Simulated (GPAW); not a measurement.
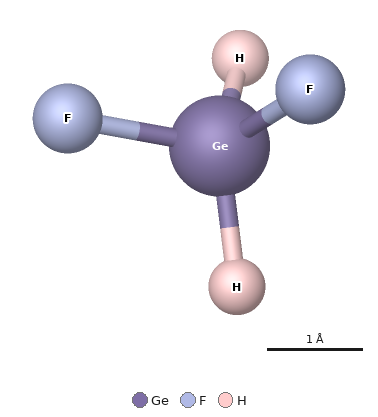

**Figure 1.** The input geometry (ball-and-stick view, seen at a tilt). Sticks mark near contacts.

Run report: GeH2F2, molecular dynamics

- system: GeH2F2
- method: optB88-vdW/sz(dzp), RKS, scalar-relativistic datasets (GPAW 26.7.0)

The geometry comes from this level: GFN2-xTB.

### Input (run.py)
```python
import numpy as np
from ase import units
from ase.io.zmatrix import parse_zmatrix
from ase.md.nvtberendsen import NVTBerendsen
from ase.md.velocitydistribution import MaxwellBoltzmannDistribution, Stationary, ZeroRotation
from gpaw import GPAW
from gpaw.utilities.adjust_cell import adjust_cell

zmat = """
Ge
F 1 r2
F 1 r3 2 a3
H 1 r4 3 a4 2 d4
H 1 r5 4 a5 3 d5
"""
values = dict(r2=1.720585, r3=1.720324, a3=102.03015, r4=1.489672, a4=106.61762, d4=111.63517, r5=1.4903, a5=125.79058, d5=-125.81562)
atoms = parse_zmatrix(zmat, defs=values)
adjust_cell(atoms, 4.5, h=0.2)

gpaw_calc = GPAW(mode="lcao",
                 basis="sz(dzp)",
                 h=0.2,
                 xc={"name": "optB88-vdW", "backend": "libvdwxc"},
                 maxiter=100,
                 symmetry="off",
                 legacy_gpaw=True,
                 txt="run.txt")
atoms.calc = gpaw_calc

rng = np.random.default_rng(767)
MaxwellBoltzmannDistribution(atoms, temperature_K=800, rng=rng)
Stationary(atoms)
ZeroRotation(atoms)
dyn = NVTBerendsen(atoms, timestep=0.5 * units.fs, temperature_K=800, taut=50 * units.fs, trajectory="md.traj", logfile="-")
dyn.run(20)
```

Run on 1 thread of Intel Xeon (Granite Rapids), 128 GiB of memory available, shared host.

Run as:
```bash
python run.py
```

### Log
```
DeprecationWarning: Use thermalize_momenta
Time[ps]      Etot[eV]     Epot[eV]     Ekin[eV]    T[K]
0.0000         -44.3467     -44.7422       0.3955   611.9
0.0005         -44.3463     -44.7932       0.4470   691.6
0.0010         -44.3469     -44.8904       0.5435   840.9
0.0015         -44.3483     -45.0107       0.6624  1024.9
0.0020         -44.3503     -45.1300       0.7796  1206.3
0.0025         -44.3534     -45.2296       0.8762  1355.7
0.0030         -44.3566     -45.2964       0.9398  1454.2
0.0035         -44.3602     -45.3269       0.9667  1495.7
0.0040         -44.3636     -45.3225       0.9589  1483.7
0.0045         -44.3672     -45.2906       0.9234  1428.7
0.0050         -44.3712     -45.2380       0.8668  1341.2
0.0055         -44.3747     -45.1722       0.7976  1234.1
0.0060         -44.3770     -45.1005       0.7235  1119.4
0.0065         -44.3793     -45.0293       0.6501  1005.8
0.0070         -44.3807     -44.9632       0.5825   901.2
0.0075         -44.3815     -44.9061       0.5246   811.7
0.0080         -44.3817     -44.8611       0.4794   741.7
0.0085         -44.3819     -44.8297       0.4478   692.8
0.0090         -44.3815     -44.8117       0.4302   665.7
0.0095         -44.3809     -44.8086       0.4277   661.7
0.0100         -44.3803     -44.8203       0.4400   680.8
```

### Trajectory as extended XYZ (Å, eV, eV/Å), 21 frames, from step=0 to step=20
```
5
Properties=species:S:1:pos:R:3:forces:R:3 step=0 time_fs=0.0 energy=-44.74219 temperature=611.9
Ge    4.9536    5.4234    5.9995    0.5427   0.6520  -0.0120
F     6.6742    5.4234    5.9995    2.9221  -0.2055  -0.0015
F     4.5950    7.1060    5.9995   -0.8381   2.7713  -0.0044
H     4.5276    4.8971    7.3263   -1.2962  -1.6044   2.8555
H     4.5258    4.8940    4.6737   -1.2955  -1.6013  -2.8395
5
Properties=species:S:1:pos:R:3:forces:R:3 step=1 time_fs=0.5 energy=-44.79323 temperature=691.6
Ge    4.9536    5.4229    6.0003    0.3031   0.4366  -0.0444
F     6.6707    5.4277    5.9981    3.0530  -0.2250   0.0328
F     4.5995    7.1046    5.9984   -0.8456   2.8477   0.0123
H     4.5060    4.8810    7.3237   -1.2520  -1.5415   2.6568
H     4.5271    4.8969    4.6624   -1.2200  -1.5158  -2.6708
5
Properties=species:S:1:pos:R:3:forces:R:3 step=2 time_fs=1.0 energy=-44.89043 temperature=840.9
Ge    4.9536    5.4223    6.0011   -0.0353   0.1054  -0.0739
F     6.6677    5.4320    5.9968    3.1543  -0.2259   0.0671
F     4.6040    7.1035    5.9974   -0.8414   2.8888   0.0319
H     4.4813    4.8613    7.3273   -1.1186  -1.4027   2.3015
H     4.5254    4.8962    4.6448   -1.0995  -1.3693  -2.3320
5
Properties=species:S:1:pos:R:3:forces:R:3 step=3 time_fs=1.5 energy=-45.01068 temperature=1024.9
Ge    4.9536    5.4217    6.0019   -0.4510  -0.3125  -0.1041
F     6.6650    5.4362    5.9955    3.2353  -0.2212   0.0977
F     4.6083    7.1028    5.9964   -0.8491   2.9095   0.0582
H     4.4539    4.8382    7.3365   -0.9502  -1.1838   1.8362
H     4.5211    4.8922    4.6215   -0.9461  -1.1825  -1.8840
5
Properties=species:S:1:pos:R:3:forces:R:3 step=4 time_fs=2.0 energy=-45.12995 temperature=1206.3
Ge    4.9536    5.4212    6.0027   -0.9074  -0.7732  -0.1396
F     6.6627    5.4404    5.9942    3.3083  -0.2240   0.1142
F     4.6125    7.1025    5.9954   -0.8545   2.9197   0.0773
H     4.4242    4.8122    7.3501   -0.7328  -0.9493   1.3434
H     4.5144    4.8853    4.5938   -0.7675  -0.9618  -1.3933
5
Properties=species:S:1:pos:R:3:forces:R:3 step=5 time_fs=2.5 energy=-45.22958 temperature=1355.7
Ge    4.9536    5.4206    6.0035   -1.3706  -1.2383  -0.1817
F     6.6609    5.4446    5.9929    3.3741  -0.2378   0.1215
F     4.6165    7.1026    5.9944   -0.8564   2.9198   0.0925
H     4.3928    4.7841    7.3669   -0.5091  -0.6881   0.8368
H     4.5060    4.8762    4.5628   -0.5879  -0.7528  -0.9055
5
Properties=species:S:1:pos:R:3:forces:R:3 step=6 time_fs=3.0 energy=-45.29641 temperature=1454.2
Ge    4.9535    5.4200    6.0043   -1.8128  -1.6774  -0.2308
F     6.6595    5.4487    5.9916    3.4208  -0.2515   0.1277
F     4.6205    7.1030    5.9934   -0.8571   2.9069   0.1076
H     4.3603    4.7544    7.3856   -0.2949  -0.4324   0.3745
H     4.4961    4.8652    4.5298   -0.4118  -0.5536  -0.4049
5
Properties=species:S:1:pos:R:3:forces:R:3 step=7 time_fs=3.5 energy=-45.32685 temperature=1495.7
Ge    4.9534    5.4193    6.0051   -2.2120  -2.0671  -0.2836
F     6.6585    5.4528    5.9903    3.4418  -0.2606   0.1408
F     4.6243    7.1038    5.9924   -0.8419   2.8824   0.1156
H     4.3271    4.7237    7.4052   -0.0768  -0.2112  -0.0122
H     4.4852    4.8530    4.4958   -0.2643  -0.3620   0.0256
5
Properties=species:S:1:pos:R:3:forces:R:3 step=8 time_fs=4.0 energy=-45.32251 temperature=1483.7
Ge    4.9531    5.4185    6.0058   -2.5593  -2.3998  -0.3390
F     6.6580    5.4568    5.9891    3.4412  -0.2764   0.1560
F     4.6281    7.1050    5.9915   -0.8309   2.8404   0.1260
H     4.2937    4.6926    7.4248    0.1197   0.0174  -0.3429
H     4.4737    4.8400    4.4620   -0.1164  -0.1804   0.3890
5
Properties=species:S:1:pos:R:3:forces:R:3 step=9 time_fs=4.5 energy=-45.29059 temperature=1428.7
Ge    4.9528    5.4177    6.0066   -2.8482  -2.6689  -0.3958
F     6.6579    5.4608    5.9879    3.4243  -0.2912   0.1731
F     4.6317    7.1065    5.9905   -0.8286   2.7860   0.1392
H     4.2607    4.6616    7.4434    0.2874   0.1871  -0.6130
H     4.4620    4.8265    4.4292   -0.0116  -0.0635   0.6768
5
Properties=species:S:1:pos:R:3:forces:R:3 step=10 time_fs=5.0 energy=-45.23803 temperature=1341.2
Ge    4.9525    5.4168    6.0073   -3.0774  -2.8750  -0.4508
F     6.6583    5.4648    5.9867    3.3898  -0.2886   0.1816
F     4.6352    7.1084    5.9896   -0.8326   2.7186   0.1553
H     4.2285    4.6311    7.4606    0.4377   0.3581  -0.8401
H     4.4502    4.8130    4.3981    0.0920   0.0593   0.9230
5
Properties=species:S:1:pos:R:3:forces:R:3 step=11 time_fs=5.5 energy=-45.17225 temperature=1234.1
Ge    4.9520    5.4158    6.0080   -3.2492  -3.0232  -0.5041
F     6.6590    5.4687    5.9856    3.3393  -0.2833   0.1833
F     4.6385    7.1106    5.9887   -0.8336   2.6312   0.1698
H     4.1973    4.6015    7.4758    0.5529   0.4771  -0.9924
H     4.4387    4.7996    4.3693    0.1872   0.1672   1.1180
5
Properties=species:S:1:pos:R:3:forces:R:3 step=12 time_fs=6.0 energy=-45.10050 temperature=1119.4
Ge    4.9514    5.4147    6.0088   -3.3683  -3.1169  -0.5542
F     6.6602    5.4726    5.9844    3.2781  -0.2834   0.1871
F     4.6418    7.1131    5.9879   -0.8266   2.5343   0.1761
H     4.1675    4.5732    7.4885    0.6465   0.5753  -1.1087
H     4.4276    4.7867    4.3432    0.2518   0.2468   1.2824
5
Properties=species:S:1:pos:R:3:forces:R:3 step=13 time_fs=6.5 energy=-45.02935 temperature=1005.8
Ge    4.9506    5.4135    6.0094   -3.4385  -3.1629  -0.6010
F     6.6618    5.4764    5.9833    3.1978  -0.2857   0.1985
F     4.6450    7.1160    5.9870   -0.8099   2.4274   0.1725
H     4.1394    4.5463    7.4986    0.7487   0.6854  -1.2015
H     4.4171    4.7744    4.3203    0.2899   0.2975   1.3962
5
Properties=species:S:1:pos:R:3:forces:R:3 step=14 time_fs=7.0 energy=-44.96318 temperature=901.2
Ge    4.9498    5.4122    6.0101   -3.4665  -3.1681  -0.6450
F     6.6639    5.4802    5.9822    3.0956  -0.2914   0.2193
F     4.6480    7.1191    5.9862   -0.7839   2.3187   0.1631
H     4.1130    4.5211    7.5059    0.8024   0.7466  -1.2515
H     4.4074    4.7629    4.3007    0.3394   0.3551   1.5018
5
Properties=species:S:1:pos:R:3:forces:R:3 step=15 time_fs=7.5 energy=-44.90613 temperature=811.7
Ge    4.9489    5.4108    6.0108   -3.4547  -3.1341  -0.6855
F     6.6663    5.4839    5.9812    2.9722  -0.3024   0.2366
F     4.6510    7.1226    5.9854   -0.7692   2.1995   0.1576
H     4.0886    4.4977    7.5101    0.8724   0.8074  -1.2948
H     4.3985    4.7522    4.2847    0.3752   0.3933   1.5573
5
Properties=species:S:1:pos:R:3:forces:R:3 step=16 time_fs=8.0 energy=-44.86107 temperature=741.7
Ge    4.9478    5.4092    6.0114   -3.4089  -3.0681  -0.7228
F     6.6690    5.4876    5.9802    2.8266  -0.3149   0.2449
F     4.6538    7.1263    5.9846   -0.7569   2.0679   0.1592
H     4.0663    4.4763    7.5113    0.8868   0.8431  -1.2979
H     4.3905    4.7425    4.2725    0.4063   0.4271   1.5835
5
Properties=species:S:1:pos:R:3:forces:R:3 step=17 time_fs=8.5 energy=-44.82969 temperature=692.8
Ge    4.9467    5.4076    6.0120   -3.3336  -2.9743  -0.7576
F     6.6722    5.4913    5.9792    2.6682  -0.3273   0.2435
F     4.6566    7.1303    5.9839   -0.7412   1.9176   0.1623
H     4.0461    4.4569    7.5094    0.9412   0.8858  -1.3067
H     4.3835    4.7338    4.2641    0.4308   0.4565   1.6034
5
Properties=species:S:1:pos:R:3:forces:R:3 step=18 time_fs=9.0 energy=-44.81174 temperature=665.7
Ge    4.9454    5.4059    6.0126   -3.2329  -2.8564  -0.7896
F     6.6757    5.4950    5.9782    2.4975  -0.3408   0.2346
F     4.6593    7.1346    5.9832   -0.7151   1.7707   0.1674
H     4.0282    4.4396    7.5043    0.9856   0.9348  -1.3002
H     4.3775    4.7262    4.2595    0.4440   0.4735   1.6170
5
Properties=species:S:1:pos:R:3:forces:R:3 step=19 time_fs=9.5 energy=-44.80857 temperature=661.7
Ge    4.9440    5.4041    6.0131   -3.1123  -2.7204  -0.8185
F     6.6795    5.4986    5.9773    2.3181  -0.3575   0.2294
F     4.6619    7.1391    5.9824   -0.6807   1.6299   0.1747
H     4.0126    4.4246    7.4962    0.9971   0.9483  -1.2746
H     4.3726    4.7198    4.2588    0.4548   0.4885   1.6201
5
Properties=species:S:1:pos:R:3:forces:R:3 step=20 time_fs=10.0 energy=-44.82031 temperature=680.8
Ge    4.9425    5.4022    6.0136   -2.9680  -2.5607  -0.8443
F     6.6836    5.5021    5.9764    2.1248  -0.3734   0.2289
F     4.6644    7.1438    5.9818   -0.6376   1.4587   0.1773
H     3.9994    4.4118    7.4851    1.0091   0.9548  -1.2370
H     4.3688    4.7145    4.2621    0.4588   0.4952   1.6090
```

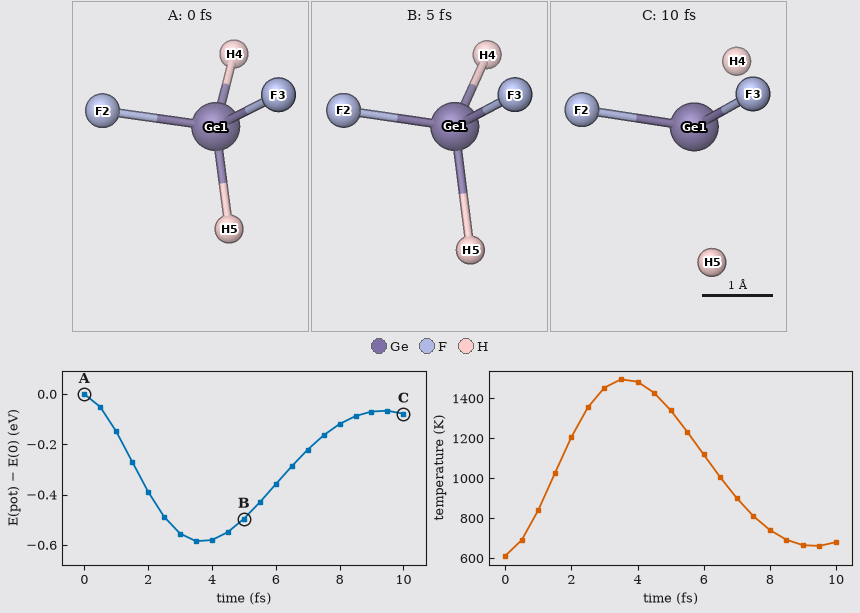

**Figure 2.** Frames of the molecular dynamics (ball-and-stick, seen at a tilt) above the curves, on which the letters mark them. The trajectory kept here has 21 frames over 10 fs. The temperature starts at 612 K, ranges from 612 to 1496 K and averages 896 K over the second half. The potential energy ends 0.078 eV below its first value. After an unweighted best fit of the last frame on the first, the root-mean-square displacement is 0.33 Å.

### Results in brief

```tsv
quantity	value
outcome	finished
mean temperature over the second half	896 K
trajectory	21 frames kept, 10 fs
basis functions (step not recorded)	14
wall time	3.5 min
peak memory	0.71 GiB
```

So short a trajectory is not equilibrated.
